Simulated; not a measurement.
**Single-point calculation, with input and output: YbZn**

YbZn (2 atoms in the cell), computed with DFT PBE, scalar-relativistic, plane waves, PAW, no spin polarisation.

The structure was built on a prototype by a generator; it need not be a known phase. Figures and captions count atoms from 1; the log counts them from 0 in places.

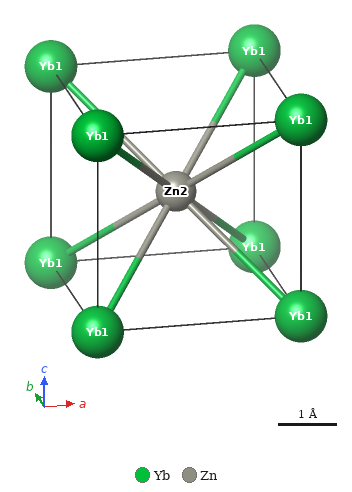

The structure as given in the input (ball-and-stick view of the cell of the calculation, seen at an oblique angle; atoms are numbered from 1 in the order of the input). An atom can appear more than once, as a periodic image. Near neighbours in the periodic cell (some may lie outside the picture): Yb has 8 Zn at 3.15 Å; Zn has 8 Yb at 3.15 Å.

### The input
```yaml
crystal:
  lattice:
    - [3.64105588, 0.0, 0.0]
    - [0.0, 3.64105588, 0.0]
    - [0.0, 0.0, 3.64105588]
  atoms:
    - { symbol: Yb, position: [0.0, 0.0, 0.0] }
    - { symbol: Zn, position: [0.5, 0.5, 0.5] }
basis:
  ecutwfc: 420
kpoints:
  mp_grid: { grid: [6, 6, 6] }
hamiltonian:
  xc: pbe
scf:
  occupations: { method: gaussian, width: 0.1 }
output:
  forces: true
  stress: true
  eigenvalues: true
```

Hardware: 8 threads of Arm Neoverse V1, 24 GiB of memory available, shared host.

Launch command:
```bash
dft run input.yaml --threads 8 --pin off --max-ram 14336MiB --backend cpu --events-out ev --progress --plain --runs-dir out
```

### What the program printed
```
Engine: dft, aarch64-unknown-linux-gnu
Pseudopotentials: kind: paw
Pseudopotential: Yb, paw, valence charge 24, recommended cutoff 420 eV (normal), Yb.paw
Pseudopotential: Zn, paw, valence charge 12, recommended cutoff 420 eV (normal), Zn.paw
Functional definition: PBE
  parameter kappa = 0.804
  parameter beta = 0.06672455060314922
  exchange = pbe_x(kappa = kappa, mu = beta*pi^2/3)
  correlation = pbe_c(beta = beta)
Crystal: 2 atoms, lattice volume = 48.271 Å³
Basis set: ecut = 420 eV, 949 PW (Γ), exchange–correlation on 50×50×50 points (8 copies of the dense FFT grid, shifted against one another)
Bands: 22, of which v1, the nominal top of the filled ones, is band 18 counted from 1 (17 counted from 0)
Symmetry: 48 space group operations
Space group: Pm-3m (ITA 221), of the structure as read, at distance tolerance 3.6e-5 Å
k-points: 20 of 216
Non-local potential: Yb, projectors of the file, l = 0: 3, l = 1: 2, l = 2: 2, l = 3: 3
Non-local potential: Zn, projectors of the file, l = 0: 2, l = 1: 2, l = 2: 3, l = 3: 1
PAW form: soft (Blöchl's): semilocal exchange-correlation on the pseudo side does not see the compensation charge
PAW one-centre angular grid: Yb, 590 points (default); XC on 64 Gauss nodes
PAW one-centre angular grid: Zn, 590 points (default); XC on 64 Gauss nodes
Initial density: superposition of atomic densities (neutral atoms: chi_scale 0, normalization atom), corrected by the library's trained network
Initial wavefunctions: pseudopotential atomic-orbital guess
Functional: x = pbe(κ = 0.804, μ = 0.2195149727645171), c = pbe(β = 0.06672455060314922)
SCF iter   1: F=—  HF=-17114.720141 eV  |F-HF|=—  |Δ(HF+E_count)|=         —  Δρ=1.71e-2  dr2=1.38e-1  ethr=1.77e-3  ⟨swp⟩=5.8  Hψ=2016  notcnv=0
preconditioner: auto → Resta (q_TF=auto, 2.598 Å⁻¹)  ε∞=11.9  [insulator: Δε(μ)=0.218 eV  Ē_g=9.419 eV  σ=0.100 eV  W_gap=0.84  n_scr=18 (ndim 8)  ℏωp=31.2 eV  f_vac=0.000  D(μ)=0.86/eV (n_scr^D=6)  ε∞_Penn≈11.9]
SCF iter   2: F=—  HF=-17114.705612 eV  |F-HF|=—  |Δ(HF+E_count)|=   1.45e-2  Δρ=5.07e-3  dr2=1.46e-2  ethr=3.84e-4  ⟨swp⟩=2.0  Hψ=819  notcnv=0  defer=1
SCF iter   3: F=—  HF=-17114.703027 eV  |F-HF|=—  |Δ(HF+E_count)|=   2.59e-3  Δρ=1.86e-3  dr2=2.66e-3  ethr=4.06e-5  ⟨swp⟩=1.6  Hψ=528  notcnv=0  defer=1
SCF iter   4: F=—  HF=-17114.702453 eV  |F-HF|=—  |Δ(HF+E_count)|=   5.74e-4  Δρ=4.61e-4  dr2=4.76e-5  ethr=7.38e-6  ⟨swp⟩=2.0  Hψ=641  notcnv=0  defer=2
SCF iter   5: F=—  HF=-17114.702561 eV  |F-HF|=—  |Δ(HF+E_count)|=   1.08e-4  Δρ=3.41e-4  dr2=3.88e-5  ethr=1.32e-7  ⟨swp⟩=3.0  Hψ=894  notcnv=0  defer=2
SCF iter   6: F=—  HF=-17114.702530 eV  |F-HF|=—  |Δ(HF+E_count)|=   3.05e-5  Δρ=1.09e-4  dr2=3.33e-6  ethr=1.08e-7  ⟨swp⟩=3.0  Hψ=709  notcnv=0  defer=2
SCF iter   7: F=—  HF=-17114.702517 eV  |F-HF|=—  |Δ(HF+E_count)|=   1.33e-5  Δρ=4.43e-5  dr2=5.67e-7  ethr=9.25e-9  ⟨swp⟩=2.4  Hψ=832  notcnv=0  defer=2
SCF iter   8: F=—  HF=-17114.702517 eV  |F-HF|=—  |Δ(HF+E_count)|=   4.19e-7  Δρ=1.08e-5  dr2=5.08e-8  ethr=2.78e-10  ⟨swp⟩=8.0  Hψ=2443  notcnv=0
SCF iter   9: F=-17114.702517 eV  HF=-17114.702517 eV  |F-HF|=1.39e-9  |Δ(HF+E_count)|=   5.29e-8  Δρ=2.06e-6  dr2=2.52e-9  ethr=1.41e-10  ⟨swp⟩=5.3  Hψ=1913  notcnv=0
SCF 1 converged in 9 iterations: F = -17114.702517 eV  dr2 = 2.52e-9
  greatest PAW one-centre occupation: 0.997 electrons in one spin orbital (limit 2), on the Yb atom at site 0 (counted from 0), in its partial waves of l = 0
```

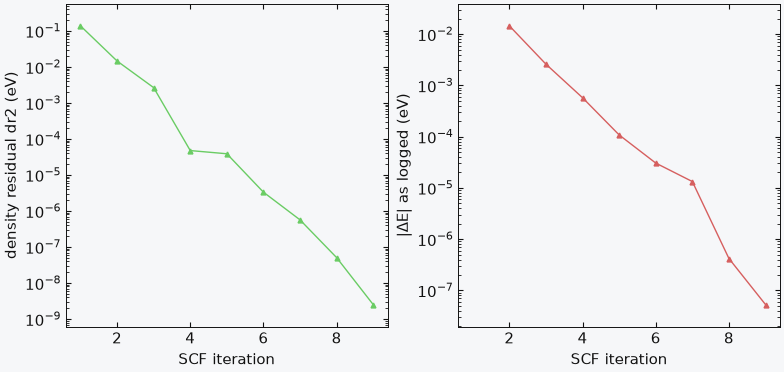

Convergence of the self-consistent field: density residual dr2 and size of the energy change against the SCF iteration. The residual falls at every step.

```
SCF converged after 9 iterations
Free energy (F): -17114.702517 eV
Harris-Foulkes:  -17114.702517 eV  (|F-HF|=1.39e-9)
Internal energy: -17114.695675 eV  (E = F + TS)
E sigma→0 (E₀):  -17114.699096 eV
Entropy (-TS):   -0.006842 eV (-3.421 meV/atom)
Fermi energy:    11.171809 eV
--- Per-component energies (eV) ---
  E_band       = 70.989669
  E_kinetic    = 486.549130
  E_local      = -7608.432491  (includes V_loc(G=0)·N_el)
  E_nonlocal   = 1155.180391
  E_hartree    = 3281.702638
  E_xc         = -301.702830
  E_vxc        = -256.724292  (∫ρ·V_xc dr)
  E_paw        = -9175.062160  (= ΣΔE_a)
  E_vpaw       = -268.985403  (= ΣTr[D̂ρ^β])
  E_aug_tail   = -0.000328  (compensation charges beyond the density's cutoff)
  E_ewald      = -4952.930025
  E_smearing   = -0.006842  (= −TS)
  E_closure    = -0.000000  (closes the sum)
  Σ components = -17114.702517   (vs F -17114.702517, Δ=0.00e0)
--- Forces (eV/Å), atoms counted from 1 ---
  atom   1  Yb    -0.00000000     0.00000000    -0.00000000
  atom   2  Zn     0.00000000    -0.00000000     0.00000000
  max |Σ_I F_I| component: 2.71e-29 eV/Å
--- Stress (GPa, compression-positive) ---
       -1.834442       0.000000       0.000000
       -0.000000      -1.834442       0.000000
        0.000000       0.000000      -1.834442
  P = ⅓ Tr σ = -1.8344 GPa (-18.344 kbar)
--- Band table (eV; the first three rows and the last of 20) ---
  k-point 0: bands = ["-40.2855", "-12.5429", "-12.5429", "-12.5429", "4.1277", "4.1277", "4.1425", "4.2906", "4.2906", "4.2906", "10.8072", "10.8072", "10.8072", "10.8101", "10.8101", "10.8101", "10.8399", "12.2690", "12.2690", "15.8938", "15.8938", "15.8938"]
  k-point 1: bands = ["-40.2837", "-12.6017", "-12.5380", "-12.5380", "4.1382", "4.1628", "4.2819", "4.2819", "4.2937", "4.5393", "10.7668", "10.7995", "10.8139", "10.8139", "10.8239", "10.8239", "10.8382", "11.6829", "12.4039", "14.9210", "14.9210", "15.3204"]
  k-point 2: bands = ["-40.2801", "-12.7167", "-12.5280", "-12.5280", "4.1592", "4.2308", "4.2648", "4.2648", "4.2998", "5.6612", "9.5942", "10.7812", "10.8229", "10.8229", "10.8256", "10.8348", "10.8621", "10.8621", "12.7084", "13.9450", "13.9450", "16.4794"]
  k-point 19: bands = ["-40.2643", "-12.7122", "-12.7122", "-12.7122", "4.1971", "4.1971", "4.1971", "4.4009", "4.4009", "9.9950", "10.0209", "10.0209", "10.0209", "10.8156", "10.8156", "10.8156", "10.8645", "10.8645", "10.8645", "11.4726", "16.2455", "16.2455"]
```

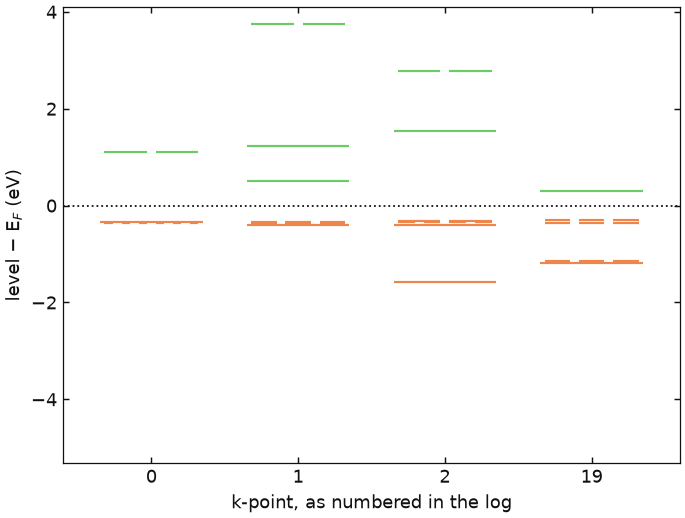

Kohn–Sham levels near the Fermi level (dotted) at the few k-points that the log prints; levels within 0.02 eV of each other stand side by side. The system is metallic on the full mesh.

### Results in brief

```json
{"quantity": "outcome", "value": "converged"}
{"quantity": "space group (tolerance 0.01 Å)", "value": "Pm-3m (221)"}
{"quantity": "electrons treated", "value": "36"}
{"quantity": "free energy", "value": "−17114.7025 eV"}
{"quantity": "Fermi energy", "value": "11.172 eV"}
{"quantity": "gap on the k-point mesh", "value": "none (metallic)"}
{"quantity": "pressure", "value": "−1.83 GPa"}
{"quantity": "largest force (length of the vector)", "value": "under 0.001 eV/Å"}
{"quantity": "wall time", "value": "0.54 s (CPU time 2.6 s)"}
{"quantity": "peak memory", "value": "0.37 GiB"}
```
